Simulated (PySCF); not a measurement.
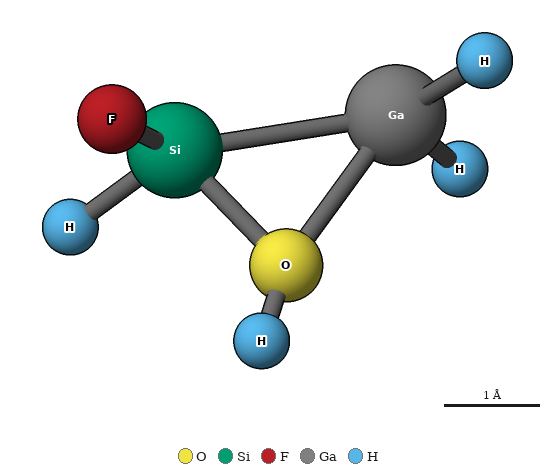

The structure as given in the input (ball-and-stick view, seen at a tilt). Sticks mark near contacts. Bond lengths as drawn: F–Si 1.63 Å, Ga–H 1.58 Å, Ga–O 2.12 Å, Ga–Si 2.38 Å, H–O 0.96 Å, H–Si 1.47 Å and O–Si 1.75 Å.

**Run report: GaSiH₄OF, property calculation**

GaSiH₄OF, computed with HF/aug-cc-pVDZ, RHF (PySCF 2.14.0).

The geometry comes from this level: GFN2-xTB.

**Input file (run.py)**
```python
# O[SiH](F)[GaH2]
import numpy
from pyscf import gto, scf, lo

mol = gto.M(
    atom='''
O   -0.761570   0.094590   0.562380
Si  -0.094210   0.677900  -0.946410
F    0.187080   2.229680  -0.550660
Ga   0.986020  -1.072950   0.254000
H   -1.522720   0.518640   0.975650
H   -1.295290   0.888350  -1.770200
H    0.507150  -2.561530   0.043970
H    1.993530  -0.774670   1.431280
''',
    verbose=4,
    max_memory=1860,
    charge=0,
    basis='aug-cc-pvdz',
    spin=0,
)

hf = mol.RHF()
hf.conv_tol = 1e-10
hf.kernel()
if not hf.converged:
    hf = hf.newton().run(hf.mo_coeff, hf.mo_occ)

e_final = hf.e_tot
print('Final energy', e_final)
hf.analyze()
quad = hf.quad_moment()
occ = hf.mo_coeff[:, hf.mo_occ > 0]
iaos = lo.vec_lowdin(lo.iao.iao(mol, occ), hf.get_ovlp())
c = iaos.T @ hf.get_ovlp() @ occ
pop_iao, q_iao = scf.hf.mulliken_pop(lo.iao.reference_mol(mol), (c * hf.mo_occ[hf.mo_occ > 0]) @ c.T, numpy.eye(c.shape[0]), verbose=0)
print('IAO charges', numpy.round(q_iao, 4))
```

Launch command:
```bash
OMP_NUM_THREADS=1 python run.py
```

**What the program printed**
```
PySCF version 2.14.0

[INPUT] num. atoms = 8
[INPUT] num. electrons = 66
[INPUT] charge = 0
[INPUT] spin (= nelec alpha-beta = 2S) = 0
[INPUT] symmetry False subgroup None
[INPUT] Mole.unit = angstrom
[INPUT] Symbol           X                Y                Z      unit          X                Y                Z       unit  Magmom
[INPUT]  1 O     -0.761570000000   0.094590000000   0.562380000000 AA   -1.439158724685   0.178749194123   1.062744177933 Bohr   0.0
[INPUT]  2 Si    -0.094210000000   0.677900000000  -0.946410000000 AA   -0.178031098195   1.281045339843  -1.788455701550 Bohr   0.0
[INPUT]  3 F      0.187080000000   2.229680000000  -0.550660000000 AA    0.353529963384   4.213484545420  -1.040596587753 Bohr   0.0
[INPUT]  4 Ga     0.986020000000  -1.072950000000   0.254000000000 AA    1.863307753344  -2.027581645352   0.479990435640 Bohr   0.0
[INPUT]  5 H     -1.522720000000   0.518640000000   0.975650000000 AA   -2.877523764398   0.980087557244   1.843711293432 Bohr   0.0
[INPUT]  6 H     -1.295290000000   0.888350000000  -1.770200000000 AA   -2.447743351888   1.678738202757  -3.345193185705 Bohr   0.0
[INPUT]  7 H      0.507150000000  -2.561530000000   0.043970000000 AA    0.958374604073  -4.840590159857   0.083091257697 Bohr   0.0
[INPUT]  8 H      1.993530000000  -0.774670000000   1.431280000000 AA    3.767225721104  -1.463914136917   2.704727207567 Bohr   0.0

nuclear repulsion = 348.818778306167
number of shells = 53
number of NR pGTOs = 250
number of NR cGTOs = 145
basis = aug-cc-pvdz
ecp = {}

******** <class 'pyscf.scf.hf.RHF'> ********
method = RHF
initial guess = minao
damping factor = 0
level_shift factor = 0
DIIS = <class 'pyscf.scf.diis.CDIIS'>
diis_start_cycle = 1
diis_space = 8
diis_damp = 0
SCF conv_tol = 1e-10
SCF conv_tol_grad = None
SCF max_cycles = 50
direct_scf = True
direct_scf_tol = 1e-13
Set gradient conv threshold to 1e-05
Initial guess from minao.
init E= -2388.45011378107
  HOMO = -0.250976239540621  LUMO = -0.00592831560429907  gap/eV = 6.66809
cycle= 1 E= -2388.77153711122  delta_E= -0.321  |g|= 0.62  |ddm|=  2.8
  HOMO = -0.382313342028135  LUMO = 0.0212500256247292  gap/eV = 10.98152
cycle= 2 E= -2388.83861760877  delta_E= -0.0671  |g|= 0.374  |ddm|= 0.844
  HOMO = -0.376039848305846  LUMO = 0.0237921024146424  gap/eV = 10.87998
cycle= 3 E= -2388.86345352876  delta_E= -0.0248  |g|= 0.0512  |ddm|= 0.269
  HOMO = -0.369959369936728  LUMO = 0.0260406001450271  gap/eV = 10.77571
cycle= 4 E= -2388.86461315869  delta_E= -0.00116  |g|= 0.0101  |ddm|= 0.134
  HOMO = -0.372583280151221  LUMO = 0.0259791458821637  gap/eV = 10.84544
cycle= 5 E= -2388.86466149711  delta_E= -4.83e-05  |g|= 0.0034  |ddm|= 0.0339
  HOMO = -0.372608562087344  LUMO = 0.0260055313648895  gap/eV = 10.84684
cycle= 6 E= -2388.8646654728  delta_E= -3.98e-06  |g|= 0.00121  |ddm|= 0.0091
  HOMO = -0.372625587904258  LUMO = 0.0259986060566204  gap/eV = 10.84712
cycle= 7 E= -2388.86466605937  delta_E= -5.87e-07  |g|= 0.000292  |ddm|= 0.00354
  HOMO = -0.372649709572347  LUMO = 0.0260023071406907  gap/eV = 10.84787
cycle= 8 E= -2388.86466612378  delta_E= -6.44e-08  |g|= 7.94e-05  |ddm|= 0.00101
  HOMO = -0.372637997417871  LUMO = 0.0260039131975187  gap/eV = 10.84760
cycle= 9 E= -2388.86466612989  delta_E= -6.12e-09  |g|= 1.87e-05  |ddm|= 0.0003
  HOMO = -0.372639370557959  LUMO = 0.0260035762926574  gap/eV = 10.84763
cycle= 10 E= -2388.86466613018  delta_E= -2.9e-10  |g|= 4.71e-06  |ddm|= 7.46e-05
  HOMO = -0.372639037545902  LUMO = 0.0260035898122188  gap/eV = 10.84762
cycle= 11 E= -2388.86466613021  delta_E= -2.82e-11  |g|= 1.3e-06  |ddm|= 1.77e-05
  HOMO = -0.372639039608038  LUMO = 0.0260035705324517  gap/eV = 10.84762
```

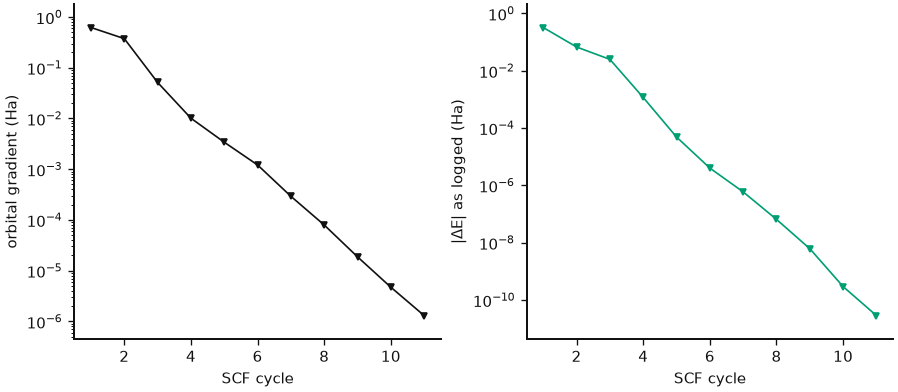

Convergence of the self-consistent field: orbital gradient and size of the energy change against the SCF cycle. The residual falls at every step.

```
Extra cycle  E= -2388.86466613022  delta_E= -1.18e-11  |g|= 6.07e-07  |ddm|= 2.93e-06
converged SCF energy = -2388.86466613022
Final energy -2388.8646661302228
**** SCF Summaries ****
Total Energy =                       -2388.864666130222759
Nuclear Repulsion Energy =             348.818778306167474
One-electron Energy =                -4026.345881660933628
Two-electron Energy =                 1288.662437224543510
Two-electron Coulomb Energy =         1402.412364986426610
DFT Exchange-Correlation Energy =     -113.749927761883100
HOMO-LUMO gap [eV] =                    10.847617948553236
**** MO energy ****
MO #1   energy= -378.882730262112  occ= 2
MO #2   energy= -68.8530723994726  occ= 2
MO #3   energy= -48.2275159947441  occ= 2
MO #4   energy= -42.5574753896714  occ= 2
MO #5   energy= -42.5556261336899  occ= 2
MO #6   energy= -42.5549470772472  occ= 2
MO #7   energy= -26.2851696079037  occ= 2
MO #8   energy= -20.5982332959267  occ= 2
MO #9   energy= -6.42827488107939  occ= 2
MO #10  energy= -6.19087841455703  occ= 2
MO #11  energy= -4.5226464794924   occ= 2
MO #12  energy= -4.51881850062607  occ= 2
MO #13  energy= -4.51684588620131  occ= 2
MO #14  energy= -4.29790587035775  occ= 2
MO #15  energy= -4.29678882635499  occ= 2
MO #16  energy= -4.29485717061892  occ= 2
MO #17  energy= -1.57639316940125  occ= 2
MO #18  energy= -1.37122505567941  occ= 2
MO #19  energy= -1.22728010471913  occ= 2
MO #20  energy= -1.22404858539022  occ= 2
MO #21  energy= -1.22174268262385  occ= 2
MO #22  energy= -1.2188495829931   occ= 2
MO #23  energy= -1.2178529835478   occ= 2
MO #24  energy= -0.799538689013691 occ= 2
MO #25  energy= -0.727914093604536 occ= 2
MO #26  energy= -0.659778688715152 occ= 2
MO #27  energy= -0.656818622765216 occ= 2
MO #28  energy= -0.614771730386289 occ= 2
MO #29  energy= -0.564666894109173 occ= 2
MO #30  energy= -0.547259643094944 occ= 2
MO #31  energy= -0.508866783227419 occ= 2
MO #32  energy= -0.419073905130248 occ= 2
MO #33  energy= -0.372639039608038 occ= 2
MO #34  energy= 0.0260035705324517 occ= 0
MO #35  energy= 0.0318651125295734 occ= 0
MO #36  energy= 0.0341449625102867 occ= 0
MO #37  energy= 0.0372108021167412 occ= 0
MO #38  energy= 0.0497351090538141 occ= 0
MO #39  energy= 0.0694396659181835 occ= 0
MO #40  energy= 0.0709966550504988 occ= 0
MO #41  energy= 0.0803746226496732 occ= 0
MO #42  energy= 0.0843700517188153 occ= 0
MO #43  energy= 0.102563861098949  occ= 0
MO #44  energy= 0.113935002304808  occ= 0
MO #45  energy= 0.117799023936835  occ= 0
MO #46  energy= 0.122383202045522  occ= 0
MO #47  energy= 0.139152124899064  occ= 0
MO #48  energy= 0.143934638831728  occ= 0
MO #49  energy= 0.167232948542804  occ= 0
MO #50  energy= 0.171633796983992  occ= 0
MO #51  energy= 0.188381570513381  occ= 0
MO #52  energy= 0.203539638823308  occ= 0
MO #53  energy= 0.231381678694469  occ= 0
MO #54  energy= 0.235825124658579  occ= 0
MO #55  energy= 0.242052409430343  occ= 0
MO #56  energy= 0.251346419414538  occ= 0
MO #57  energy= 0.26430192873685   occ= 0
MO #58  energy= 0.268119143389378  occ= 0
MO #59  energy= 0.287345823110787  occ= 0
MO #60  energy= 0.300728756218287  occ= 0
MO #61  energy= 0.31630066171226   occ= 0
MO #62  energy= 0.326270446115871  occ= 0
MO #63  energy= 0.340885394651218  occ= 0
MO #64  energy= 0.34383054257291   occ= 0
MO #65  energy= 0.347168171846373  occ= 0
MO #66  energy= 0.363889341618843  occ= 0
MO #67  energy= 0.380438256892764  occ= 0
MO #68  energy= 0.383224070522523  occ= 0
MO #69  energy= 0.403335086816816  occ= 0
MO #70  energy= 0.425454026349929  occ= 0
MO #71  energy= 0.433778416072315  occ= 0
MO #72  energy= 0.4409829925035    occ= 0
MO #73  energy= 0.457361065566801  occ= 0
MO #74  energy= 0.487330088945485  occ= 0
MO #75  energy= 0.504352116875004  occ= 0
MO #76  energy= 0.508873523985805  occ= 0
MO #77  energy= 0.521932445792438  occ= 0
MO #78  energy= 0.535350667321087  occ= 0
MO #79  energy= 0.543878315679927  occ= 0
MO #80  energy= 0.568637121123341  occ= 0
MO #81  energy= 0.583173623335157  occ= 0
MO #82  energy= 0.587778741231753  occ= 0
MO #83  energy= 0.61156411427547   occ= 0
MO #84  energy= 0.63040457646719   occ= 0
MO #85  energy= 0.67324109750756   occ= 0
MO #86  energy= 0.694743966735122  occ= 0
MO #87  energy= 0.709096363317104  occ= 0
MO #88  energy= 0.716967087930465  occ= 0
MO #89  energy= 0.720734345202845  occ= 0
MO #90  energy= 0.743126996239714  occ= 0
MO #91  energy= 0.761148736053406  occ= 0
MO #92  energy= 0.766447596339725  occ= 0
MO #93  energy= 0.795295462356331  occ= 0
MO #94  energy= 0.823736046763473  occ= 0
MO #95  energy= 0.843597408844989  occ= 0
MO #96  energy= 0.873348407432768  occ= 0
MO #97  energy= 0.925209848928602  occ= 0
MO #98  energy= 0.993499683677405  occ= 0
MO #99  energy= 1.00776129442663   occ= 0
MO #100 energy= 1.01807177270838   occ= 0
MO #101 energy= 1.03134505920541   occ= 0
MO #102 energy= 1.09472915226154   occ= 0
MO #103 energy= 1.18078214799921   occ= 0
MO #104 energy= 1.20010441046901   occ= 0
MO #105 energy= 1.23792775885788   occ= 0
MO #106 energy= 1.26781022905711   occ= 0
MO #107 energy= 1.30608555088443   occ= 0
MO #108 energy= 1.37007524663857   occ= 0
MO #109 energy= 1.40975690487392   occ= 0
MO #110 energy= 1.4570729665577    occ= 0
MO #111 energy= 1.50645555495335   occ= 0
MO #112 energy= 1.5835903508825    occ= 0
MO #113 energy= 1.59238382924663   occ= 0
MO #114 energy= 1.62592371273929   occ= 0
MO #115 energy= 1.67345311123467   occ= 0
MO #116 energy= 1.72068852963591   occ= 0
MO #117 energy= 1.79610072379774   occ= 0
MO #118 energy= 1.83442844531422   occ= 0
MO #119 energy= 1.9012564710352    occ= 0
MO #120 energy= 1.94433774137378   occ= 0
MO #121 energy= 1.95693254482183   occ= 0
MO #122 energy= 1.98878282012702   occ= 0
MO #123 energy= 2.00602387457971   occ= 0
MO #124 energy= 2.03442199449065   occ= 0
MO #125 energy= 2.07864093168138   occ= 0
MO #126 energy= 2.1394017390741    occ= 0
MO #127 energy= 2.18274397328937   occ= 0
MO #128 energy= 2.26598430923499   occ= 0
MO #129 energy= 2.28702480957593   occ= 0
MO #130 energy= 2.30708503747531   occ= 0
MO #131 energy= 2.39189301585491   occ= 0
MO #132 energy= 2.47510007503511   occ= 0
MO #133 energy= 2.69083767565572   occ= 0
MO #134 energy= 3.00956903021774   occ= 0
MO #135 energy= 3.11875822115365   occ= 0
MO #136 energy= 3.68404901785858   occ= 0
MO #137 energy= 3.69630437698455   occ= 0
MO #138 energy= 3.73130512126096   occ= 0
MO #139 energy= 3.79324313052826   occ= 0
MO #140 energy= 4.24311127590678   occ= 0
MO #141 energy= 4.9295641533292    occ= 0
MO #142 energy= 4.95157438835996   occ= 0
MO #143 energy= 5.03183372232472   occ= 0
MO #144 energy= 5.06763808961099   occ= 0
MO #145 energy= 5.11797249515917   occ= 0
 ** Mulliken pop on meta-lowdin orthogonal AOs  **
 ** Mulliken pop  **
pop of  0 O 1s            2.00000
pop of  0 O 2s            1.62200
pop of  0 O 3s            0.00322
pop of  0 O 4s            0.00192
pop of  0 O 2px           1.62340
pop of  0 O 2py           1.79787
pop of  0 O 2pz           1.69439
pop of  0 O 3px           0.00427
pop of  0 O 3py           0.00377
pop of  0 O 3pz           0.00405
pop of  0 O 4px           0.00326
pop of  0 O 4py           0.00415
pop of  0 O 4pz           0.00349
pop of  0 O 3dxy          0.00104
pop of  0 O 3dyz          0.00160
pop of  0 O 3dz^2         0.00156
pop of  0 O 3dxz          0.00134
pop of  0 O 3dx2-y2       0.00042
pop of  0 O 4dxy          0.00039
pop of  0 O 4dyz          0.00072
pop of  0 O 4dz^2         0.00045
pop of  0 O 4dxz          0.00104
pop of  0 O 4dx2-y2       0.00044
pop of  1 Si 1s           2.00000
pop of  1 Si 2s           1.99991
pop of  1 Si 3s           1.03672
pop of  1 Si 4s           0.00430
pop of  1 Si 5s           0.00133
pop of  1 Si 2px          2.00000
pop of  1 Si 2py          1.99999
pop of  1 Si 2pz          1.99999
pop of  1 Si 3px          0.84777
pop of  1 Si 3py          0.51426
pop of  1 Si 3pz          0.49494
pop of  1 Si 4px          0.00546
pop of  1 Si 4py          0.00638
pop of  1 Si 4pz          0.00610
pop of  1 Si 5px          0.00038
pop of  1 Si 5py          0.00090
pop of  1 Si 5pz          0.00071
pop of  1 Si 3dxy         0.01578
pop of  1 Si 3dyz         0.00619
pop of  1 Si 3dz^2        0.00900
pop of  1 Si 3dxz         0.00898
pop of  1 Si 3dx2-y2      0.00567
pop of  1 Si 4dxy         0.00107
pop of  1 Si 4dyz         0.00096
pop of  1 Si 4dz^2        0.00069
pop of  1 Si 4dxz         0.00208
pop of  1 Si 4dx2-y2      0.00189
pop of  2 F 1s            2.00000
pop of  2 F 2s            1.84851
pop of  2 F 3s            0.00155
pop of  2 F 4s            0.00097
pop of  2 F 2px           1.95168
pop of  2 F 2py           1.81329
pop of  2 F 2pz           1.93031
pop of  2 F 3px           0.00648
pop of  2 F 3py           0.00169
pop of  2 F 3pz           0.00304
pop of  2 F 4px           0.00312
pop of  2 F 4py           0.00402
pop of  2 F 4pz           0.00340
pop of  2 F 3dxy          0.00254
pop of  2 F 3dyz          0.00295
pop of  2 F 3dz^2         0.00152
pop of  2 F 3dxz          0.00022
pop of  2 F 3dx2-y2       0.00396
pop of  2 F 4dxy          0.00115
pop of  2 F 4dyz          0.00125
pop of  2 F 4dz^2         0.00066
pop of  2 F 4dxz          0.00013
pop of  2 F 4dx2-y2       0.00163
pop of  3 Ga 1s           2.00000
pop of  3 Ga 2s           1.99995
pop of  3 Ga 3s           1.99816
pop of  3 Ga 4s           0.98020
pop of  3 Ga 5s           0.00297
pop of  3 Ga 6s           0.00063
pop of  3 Ga 2px          2.00000
pop of  3 Ga 2py          2.00000
pop of  3 Ga 2pz          2.00000
pop of  3 Ga 3px          1.99995
pop of  3 Ga 3py          1.99997
pop of  3 Ga 3pz          1.99996
pop of  3 Ga 4px          0.37273
pop of  3 Ga 4py          0.68704
pop of  3 Ga 4pz          0.57558
pop of  3 Ga 5px          0.00284
pop of  3 Ga 5py          0.00613
pop of  3 Ga 5pz          0.00481
pop of  3 Ga 6px          0.00083
pop of  3 Ga 6py          0.00107
pop of  3 Ga 6pz          0.00113
pop of  3 Ga 3dxy         1.99964
pop of  3 Ga 3dyz         1.99971
pop of  3 Ga 3dz^2        1.99968
pop of  3 Ga 3dxz         1.99936
pop of  3 Ga 3dx2-y2      1.99949
pop of  3 Ga 4dxy         0.00122
pop of  3 Ga 4dyz         0.00458
pop of  3 Ga 4dz^2        0.00160
pop of  3 Ga 4dxz         0.00199
pop of  3 Ga 4dx2-y2      0.00249
pop of  3 Ga 5dxy         0.00208
pop of  3 Ga 5dyz         0.00458
pop of  3 Ga 5dz^2        0.00164
pop of  3 Ga 5dxz         0.00147
pop of  3 Ga 5dx2-y2      0.00202
pop of  4 H 1s            0.62627
pop of  4 H 2s            0.00727
pop of  4 H 3s            0.00517
pop of  4 H 2px           0.00286
pop of  4 H 2py           0.00227
pop of  4 H 2pz           0.00240
pop of  4 H 3px           0.00072
pop of  4 H 3py           0.00096
pop of  4 H 3pz           0.00034
pop of  5 H 1s            1.12407
pop of  5 H 2s            0.00368
pop of  5 H 3s            0.00036
pop of  5 H 2px           0.00318
pop of  5 H 2py           0.00109
pop of  5 H 2pz           0.00122
pop of  5 H 3px           0.00107
pop of  5 H 3py           0.00088
pop of  5 H 3pz           0.00077
pop of  6 H 1s            1.11477
pop of  6 H 2s            0.00134
pop of  6 H 3s            0.00054
pop of  6 H 2px           0.00044
pop of  6 H 2py           0.00190
pop of  6 H 2pz           0.00023
pop of  6 H 3px           0.00028
pop of  6 H 3py           0.00044
pop of  6 H 3pz           0.00045
pop of  7 H 1s            1.10358
pop of  7 H 2s            0.00147
pop of  7 H 3s            0.00046
pop of  7 H 2px           0.00084
pop of  7 H 2py           0.00038
pop of  7 H 2pz           0.00143
pop of  7 H 3px           0.00026
pop of  7 H 3py           0.00057
pop of  7 H 3pz           0.00030
 ** Mulliken atomic charges  **
charge of    0O =     -0.77479
charge of    1Si =      1.02857
charge of    2F =     -0.58407
charge of    3Ga =      0.34451
charge of    4H =      0.35174
charge of    5H =     -0.13630
charge of    6H =     -0.12038
charge of    7H =     -0.10929
Dipole moment(X, Y, Z, Debye): -1.17751, -0.46972, -0.61183
Traceless quadrupole moment (Debye*A):

IAO charges [-0.8156  1.0674 -0.5971  0.49    0.3786 -0.1636 -0.1859 -0.1739]
```

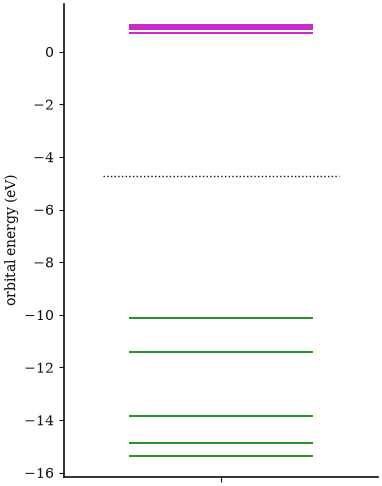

Orbital energies near the frontier; the dotted line parts filled from empty levels, and levels within 0.02 eV of each other stand side by side. Highest filled −10.14 eV, lowest empty 0.71 eV, 10.85 eV apart.

**Results in brief**

```tsv
quantity	value
outcome	converged
total energy	−2388.864666 hartree
basis functions	145
HOMO	−10.14 eV
LUMO	0.71 eV
dipole moment	1.41 D
hardware	1 thread of Intel Xeon (Sapphire Rapids), 64 GiB of memory available, shared host
wall time	6.9 s
peak memory	0.54 GiB
```
